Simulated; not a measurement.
# λ, α²F and ρ(T) of IrAu in the L10 ordering

The plan: relax IrAu in the L10 ordering, check its phonons, and, if the lattice is stable, compute its Eliashberg function and ρ(T).

Calculated with an electronic-structure code; DFT PBE, scalar-relativistic, plane waves, PAW, in the first sound run; inputs show where later runs differ.

The structure was built from a prototype and need not be the compound's stable phase.

### 1. Set-up

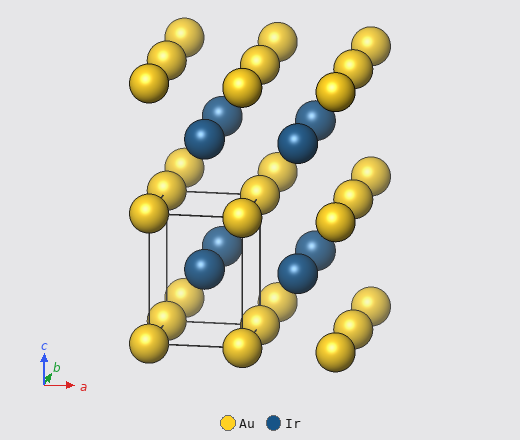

The starting structure, seen slightly off an axis (gold yellow, iridium blue). 2×2×2 cells are drawn. Some periodic images of atoms are drawn too.

Structure file:

```cif
data_structure
_symmetry_space_group_name_H-M 'P 1'
_symmetry_Int_Tables_number 1
_cell_length_a 2.8027
_cell_length_b 2.8027
_cell_length_c 3.9637
_cell_angle_alpha 90.000
_cell_angle_beta 90.000
_cell_angle_gamma 90.000
_cell_volume 31.14
loop_
_atom_site_label
_atom_site_type_symbol
_atom_site_fract_x
_atom_site_fract_y
_atom_site_fract_z
_atom_site_occupancy
Au1 Au 0.00000 0.00000 0.00000 1
Ir2 Ir 0.50000 0.50000 0.50000 1
```

### 2. Quick single point

A single point on a coarse mesh shows the starting pressure, whether the crystal is a metal and what a step costs.

The input, input.yaml:

```yaml
crystal:
  lattice:
    - [2.8027, 0.0, 0.0]
    - [0.0, 2.8027, 0.0]
    - [0.0, 0.0, 3.96366]
  atoms:
    - { symbol: Au, position: [0.0, 0.0, 0.0] }
    - { symbol: Ir, position: [0.5, 0.5, 0.5] }
kpoints:
  mp_grid: { grid: [6, 6, 4] }
hamiltonian:
  xc: pbe
scf:
  occupations: { method: gaussian, width: 0.1 }
output:
  forces: true
  stress: true
  eigenvalues: true
```

Command:

```console
$ dft run input.yaml --threads 4 --pin off --max-ram 8192MiB --backend cpu --events-out ev --progress --plain --runs-dir out
```

Numbers of over 12 decimals in the logs are rounded to 6 here.

The program printed:

```text
[the first part of the log is left out]
Internal energy: -25083.576332 eV  (E = F + TS)
E sigma→0 (E₀):  -25083.584712 eV
Entropy (-TS):   -0.016759 eV (-8.380 meV/atom)
Fermi energy:    22.754023 eV
--- Per-component energies (eV) ---
  E_band       = -291.130182
  E_kinetic    = 1228.085377
  E_local      = -2757.079640  (includes V_loc(G=0)·N_el)
  E_nonlocal   = 146.072520
  E_hartree    = 1129.646224
  E_xc         = -496.176959
  E_vxc        = -575.641977  (∫ρ·V_xc dr)
  E_paw        = -18929.214015  (= ΣΔE_a)
  E_vpaw       = -591.860924  (= ΣTr[D̂ρ^β])
  E_aug_tail   = 0.001482  (compensation charges beyond the density's cutoff)
  E_ewald      = -5404.911321
  E_smearing   = -0.016759  (= −TS)
  E_closure    = -0.000000  (closes the sum)
  Σ components = -25083.593091   (vs F -25083.593091, Δ=0.00e0)
--- Forces (eV/Å), atoms counted from 1 ---
  atom   1  Au    -0.00000000     0.00000000     0.00000000
  atom   2  Ir     0.00000000     0.00000000     0.00000000
  max |Σ_I F_I| component: 5.48e-29 eV/Å
--- Stress (GPa, compression-positive) ---
        7.834203       0.000000       0.000000
        0.000000       7.834203       0.000000
        0.000000       0.000000       5.676273
  P = ⅓ Tr σ = 7.1149 GPa (71.149 kbar)
--- Band table (eV; the first three rows and the last of 30) ---
  k-point 0: bands = ["-83.2172", "-69.0308", "-34.6708", "-34.5624", "-34.5624", "-25.9317", "-25.7773", "-25.7773", "12.5315", "15.4733", "15.7392", "18.2871", "18.2871", "19.1228", "19.7854", "20.8954", "23.2870", "23.2870", "23.3914", "24.2698", "31.0583", "33.7003"]
  k-point 1: bands = ["-83.2172", "-69.0308", "-34.6701", "-34.5622", "-34.5622", "-25.9378", "-25.7779", "-25.7779", "13.3186", "15.7296", "15.9624", "18.5702", "18.5702", "18.7391", "19.8510", "20.0822", "21.7839", "22.4987", "22.4987", "23.2794", "35.1242", "35.4788"]
  k-point 2: bands = ["-83.2172", "-69.0308", "-34.6693", "-34.5619", "-34.5619", "-25.9438", "-25.7784", "-25.7784", "14.8197", "15.6510", "16.2570", "18.2911", "18.4575", "18.9599", "18.9599", "19.9207", "20.5806", "21.6832", "21.6832", "23.1638", "39.1374", "39.1374"]
  k-point 29: bands = ["-83.2047", "-69.0027", "-34.7087", "-34.7087", "-34.6401", "-26.0470", "-26.0470", "-25.8839", "16.1460", "17.1162", "17.1162", "17.7618", "18.8547", "18.8547", "19.1272", "21.0841", "21.7804", "24.6738", "28.0860", "30.5854", "30.5854", "30.6429"]
```

Wall time 1.4 s (4 threads of Intel Xeon Platinum 8559C (Emerald Rapids), shared host); peak memory 0.37 GiB; 2 s of CPU time.

This step gave:

- pressure: 7.115 GPa
- volume per atom: 15.57 Å³
- metallic on mesh: yes
- gap on the k-mesh: 0 eV

The start is at 7.1 GPa on this mesh and has no gap.

### 3. Relaxing cell and atoms

The structure is brought to rest under this functional.

input.yaml, the sections that differ from step 2:

```yaml
kpoints:
  mp_grid: { grid: [10, 10, 8] }
relax:
  adjacent_minimum: "off"
  f_tol: 0.005
  max_steps: 80
  cell: { stress_tol: 0.05 }
# crystal, hamiltonian, scf, output: as in step 2
```

The program printed:

```text
[...]
Crystal: 2 atoms, lattice volume = 31.135 Å³
Basis set: ecut = 420 eV, 609 PW (Γ), exchange–correlation on 40×40×54 points (8 copies of the dense FFT grid, shifted against one another)
Bands: 22, of which v1, the nominal top of the filled ones, is band 18 counted from 1 (17 counted from 0)
Symmetry: 16 space group operations
[...]
k-points: 105 of 800
[...]
SCF iter   1: F=—  HF=-25083.580532 eV  |F-HF|=—  |Δ(HF+E_count)|=         —  Δρ=8.50e-3  dr2=1.20e-2  ethr=1.77e-3  ⟨swp⟩=4.2  Hψ=8537  notcnv=0
[...]
SCF iter   6: F=-25083.579505 eV  HF=-25083.579505 eV  |F-HF|=8.23e-9  |Δ(HF+E_count)|=   1.57e-7  Δρ=1.31e-5  dr2=4.44e-8  ethr=2.78e-10  ⟨swp⟩=5.4  Hψ=9288  notcnv=0
SCF 1 converged in 6 iterations: F = -25083.579505 eV  dr2 = 4.44e-8
[...]
relax step   1: F+E_penalty+E_count = -25083.57950500 eV  Δ(F+E_penalty+E_count) = +0.000e0 eV  max|allowed force component| = 9.269e-30 eV/Å  Δτ_max = 0.0000 Å  P = +7.952 GPa  Ω = 31.135 Å³  (6 SCF iters, dr2 threshold 1.00e-7 eV, accepted)
Crystal: 2 atoms, lattice volume = 34.164 Å³
Basis set: ecut = 420 eV, 673 PW (Γ), exchange–correlation on 40×40×54 points (8 copies of the dense FFT grid, shifted against one another)
[...]
iter 1 solved again at ethr=8.92e-4 eV; its pass at ethr=3.10e-3 eV (dr2=3.21e-1 eV) is discarded
[...]
SCF iter   7: F=-25083.523848 eV  HF=-25083.523848 eV  |F-HF|=4.37e-9  |Δ(HF+E_count)|=   6.14e-8  Δρ=1.18e-5  dr2=4.12e-8  ethr=5.56e-10  ⟨swp⟩=5.2  Hψ=9068  notcnv=0
SCF 2 converged in 7 iterations: F = -25083.523848 eV  dr2 = 4.12e-8
relax step   2: F+E_penalty+E_count = -25083.52384811 eV  Δ(F+E_penalty+E_count) = +5.566e-2 eV  max|allowed force component| = 1.022e-28 eV/Å  Δτ_max = 0.0000 Å  P = -11.750 GPa  Ω = 34.164 Å³  energy of the carried Pulay correction = -1.277e-3 eV  (7 SCF iters, dr2 threshold 2.00e-7 eV, rejected (line search))
Crystal: 2 atoms, lattice volume = 32.293 Å³
Basis set: ecut = 420 eV, 641 PW (Γ), exchange–correlation on 40×40×54 points (8 copies of the dense FFT grid, shifted against one another)
[...]
SCF iter  10: F=-25083.603352 eV  HF=-25083.603352 eV  |F-HF|=3.64e-12  |Δ(HF+E_count)|=  7.28e-12  Δρ=4.15e-8  dr2=3.22e-13  ethr=1.00e-12  ⟨swp⟩=5.0  Hψ=8593  notcnv=0
SCF 3 converged in 10 iterations: F = -25083.603352 eV  dr2 = 3.22e-13
relax step   3: F+E_penalty+E_count = -25083.60335199 eV  Δ(F+E_penalty+E_count) = -2.385e-2 eV  max|allowed force component| = 9.762e-30 eV/Å  Δτ_max = 0.0000 Å  P = -1.047 GPa  Ω = 32.293 Å³  energy of the carried Pulay correction = -5.033e-4 eV  (10 SCF iters, accepted)
[...]
relax step   4: F+E_penalty+E_count = -25083.60398422 eV  Δ(F+E_penalty+E_count) = -6.322e-4 eV  max|allowed force component| = 1.254e-28 eV/Å  Δτ_max = 0.0000 Å  P = -0.117 GPa  Ω = 32.157 Å³  energy of the carried Pulay correction = -4.460e-4 eV  (6 SCF iters, dr2 threshold 2.00e-7 eV, accepted)
[...]
relax step   5: F+E_penalty+E_count = -25083.60427577 eV  Δ(F+E_penalty+E_count) = -2.916e-4 eV  max|allowed force component| = 1.026e-29 eV/Å  Δτ_max = 0.0000 Å  P = +0.040 GPa  Ω = 32.126 Å³  energy of the carried Pulay correction = -4.354e-4 eV  (6 SCF iters, dr2 threshold 2.00e-7 eV, accepted)
[...]
relax step   6: F+E_penalty+E_count = -25083.60432669 eV  Δ(F+E_penalty+E_count) = -5.092e-5 eV  max|allowed force component| = 5.206e-29 eV/Å  Δτ_max = 0.0000 Å  P = +0.003 GPa  Ω = 32.127 Å³  energy of the carried Pulay correction = -4.372e-4 eV  (6 SCF iters, dr2 threshold 2.29e-8 eV, accepted)
[...]
SCF iter   6: F=-25083.604705 eV  HF=-25083.604705 eV  |F-HF|=3.64e-12  |Δ(HF+E_count)|=    0.00e0  Δρ=3.31e-8  dr2=4.80e-13  ethr=1.00e-12  ⟨swp⟩=4.0  Hψ=9666  notcnv=0
SCF 7 converged in 6 iterations: F = -25083.604705 eV  dr2 = 4.80e-13
relax step   7: F+E_penalty+E_count = -25083.60470545 eV  Δ(F+E_penalty+E_count) = -3.788e-4 eV  max|allowed force component| = 9.230e-29 eV/Å  Δτ_max = 0.0000 Å  P = -0.013 GPa  Ω = 32.127 Å³  stress off target by 1.93e-2 GPa  SCF on the basis re-selected at this cell (its energy is not comparable with the rows above)  (6 SCF iters)
basis re-selected at this cell: Δ(F+E_penalty+E_count) = -3.788e-4 eV, ΔP = -0.016 GPa vs the last step (what re-selecting the basis moved, of the pressure what is left beyond the Pulay correction that the steps carried, after the strain that the cell walked since its last selection, with what the two solves' SCF thresholds leave and, on support functions, any second-order correction that the steps lacked; it is no m [...]
SCF converged after 6 iterations
Free energy (F): -25083.604705 eV
[...]
Internal energy: -25083.587473 eV  (E = F + TS)
E sigma→0 (E₀):  -25083.596089 eV
Entropy (-TS):   -0.017233 eV (-8.616 meV/atom)
Fermi energy:    21.934480 eV
[...]
--- Stress (GPa, compression-positive) ---
       -0.009724       0.000000       0.000000
        0.000000      -0.009724       0.000000
        0.000000       0.000000      -0.019272
  P = ⅓ Tr σ = -0.0129 GPa (-0.129 kbar)
--- Band table (eV; the first three rows and the last of 105) ---
  k-point 0: bands = [... 14 lower, 18.9287, 20.1674, 22.3377, 22.3377, 22.3476, 23.6532, 30.1263, 32.4483]
  k-point 1: bands = [... 14 lower, 18.9497, 19.9914, 22.1073, 22.1073, 22.3124, 22.6921, 31.4510, 32.9267]
  k-point 2: bands = [... 14 lower, 19.0020, 19.3928, 21.1177, 21.5635, 21.5635, 22.2260, 34.2147, 34.2147]
  k-point 104: bands = [... 14 lower, 18.3891, 20.1659, 20.9791, 23.4777, 26.8431, 29.2099, 29.4575, 29.4575]
--- Relaxed structure (6 steps of the walk, 5 accepted, 1 SCFs on fresh bases) ---
  F+E_penalty+E_count = -25083.60470545 eV   max|allowed force component| = 9.230e-29 eV/Å   (the final SCF, on the basis selected at the relaxed cell)
  cell:  # Å, volume = 32.1270 Å³
    - [2.850639, 0, 0.0]
    - [0, 2.850639, 0.0]
    - [0.0, 0.0, 3.953533]
  atoms:
    - { symbol: Au, position: [0, 0, 0.0] }
    - { symbol: Ir, position: [0.500000, 0.500000, 0.500000] }
```

The job ended after 4.8 s (4 threads; peak memory 0.46 GiB).

The steps of the relaxation:

```csv
step,energy less that of the first step (eV),largest force component (eV/Å),pressure (GPa),volume (Å³)
1,0.0000,0.0000,7.95,31.14
2,0.0557,0.0000,-11.75,34.16
3,-0.0238,0.0000,-1.05,32.29
4,-0.0245,0.0000,-0.12,32.16
5,-0.0248,0.0000,0.04,32.13
6,-0.0248,0.0000,0.00,32.13
7*,-0.0252,0.0000,-0.01,32.13
```

Relaxation steps marked * repeat the geometry before them on a plane-wave basis chosen anew for their cell, so energy and pressure can jump there. Relaxation step 2 was tried and not accepted.

The run keeps the 16 symmetry operations that it works with, so distortions that break them were not tested.

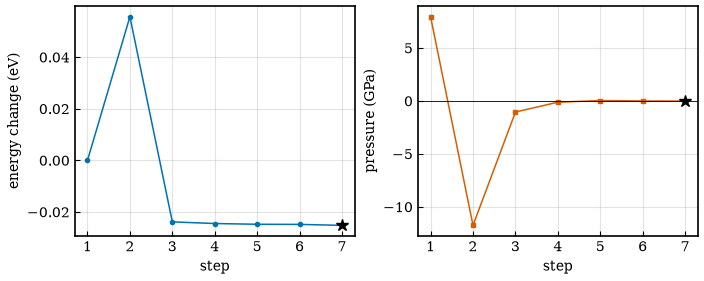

Energy and pressure along the relaxation. Stars mark steps on a basis chosen anew.

```csv
"conventional cell, symmetrised",before,after,change
a (Å),2.803,2.851,+1.7 %
b (Å),2.803,2.851,+1.7 %
c (Å),3.964,3.954,-0.3 %
volume (Å³/atom),15.57,16.06,+3.2 %
```

The relaxed structure:

```xyz
2
Lattice="2.8506 0.0000 0.0000 0.0000 2.8506 0.0000 0.0000 0.0000 3.9535" Properties=species:S:1:pos:R:3 pbc="T T T"
Au    0.0000    0.0000    0.0000
Ir    1.4253    1.4253    1.9768
```

This step gave:

```
pressure        : -0.01291 GPa
volume per atom : 16.06 Å³
```

The largest force is now zero by symmetry and the largest stress component 0.019 GPa.

### 4. Tight relaxation

No force is left; the cell is relaxed once more with another smearing and tight thresholds.

input.yaml, the sections that differ from step 3:

```yaml
crystal:
  lattice:
    - [2.8506385111, 0.0, 0.0]
    - [0.0, 2.8506385111, 0.0]
    - [0.0, 0.0, 3.9535332547]
  atoms:
    - { symbol: Au, position: [0.0, 0.0, 0.0] }
    - { symbol: Ir, position: [0.5, 0.5, 0.5] }
scf:
  occupations: { method: methfessel_paxton, width: 0.2 }
relax:
  adjacent_minimum: "off"
  f_tol: 0.001
  max_steps: 60
  cell: { stress_tol: 0.01 }
# kpoints, hamiltonian, output: as in step 3
```

The program printed:

```text
[the first part of the log is left out]
  E_hartree    = 1157.658056
  E_xc         = -495.352248
  E_vxc        = -574.507684  (∫ρ·V_xc dr)
  E_paw        = -18929.221690  (= ΣΔE_a)
  E_vpaw       = -591.946741  (= ΣTr[D̂ρ^β])
  E_aug_tail   = 0.001507  (compensation charges beyond the density's cutoff)
  E_ewald      = -5349.186809
  E_smearing   = -0.006900  (= −TS)
  E_closure    = 0.000000  (closes the sum)
  Σ components = -25083.597325   (vs F -25083.597325, Δ=0.00e0)
[...]
--- Stress (GPa, compression-positive) ---
       -0.000385      -0.000000       0.000000
       -0.000000      -0.000385      -0.000000
        0.000000      -0.000000      -0.002531
  P = ⅓ Tr σ = -0.0011 GPa (-0.011 kbar)
--- Band table (eV; the first three rows and the last of 105) ---
[...]
--- Relaxed structure (5 steps of the walk, 4 accepted, 1 SCFs on fresh bases) ---
[...]
cell:  # Å, volume = 32.1201 Å³
    - [2.851399, 0, 0.0]
    - [0, 2.851399, 0.0]
    - [0.0, 0.0, 3.950584]
  atoms:
    - { symbol: Au, position: [0, 0, 0.0] }
    - { symbol: Ir, position: [0.5, 0.5, 0.500000] }
```

It took 3.9 s on 4 threads; peak memory 0.46 GiB; 13 s of CPU time.

Little changed from the start: no atom moved by 0.005 Å and no cell edge by 0.1 %.

Numbers from this step:

* pressure: -0.001101 GPa

The largest force is now zero by symmetry and the largest stress component 0.0025 GPa, small enough for phonons.

[end of part 1 of 5]

[Logs are printed without paths, hosts, clocks, repeated set-up lines and the standing remarks that a program may print on its own settings, such as how far it seeks lower states.]

[Hosts, paths, dates, database ids (printed as entryN), source tags and the programs' standing remarks are cut or masked in the printed files.]
